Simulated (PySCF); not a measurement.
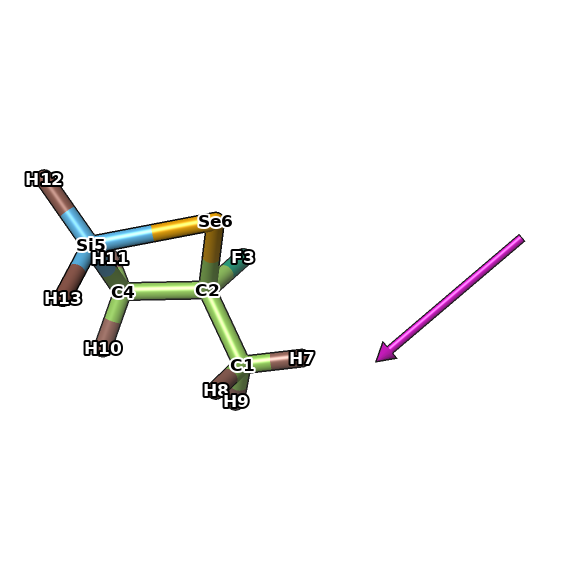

The arrow beside the molecule shows the direction of the dipole moment, from the negative to the positive end (its length means nothing). The geometry was computed by an optimisation with GFN2-xTB. No frequency run is at hand to confirm it as a minimum. Properties computed with B3LYP/pcJ-1 (pcSseg-1 on Se), gas phase (PySCF 2.14.0).

Question: How large is the dipole moment?

Answer: 2.60 D; it points from the side of F3, Se6 to the side of H10, H13 (the outermost atoms at the two ends).

The geometry is semi-empirical. Around Se, Si such bond lengths and angles can be off by a tenth of an ångström or more and by several degrees, and values that hang on the shape move with them.

Timing: the PySCF run behind this (13 atoms in its input) took 1.7 min on one thread of Intel Xeon at 2.7 GHz, with a peak memory of 1 GiB. The host was shared with other jobs, which can slow a run.
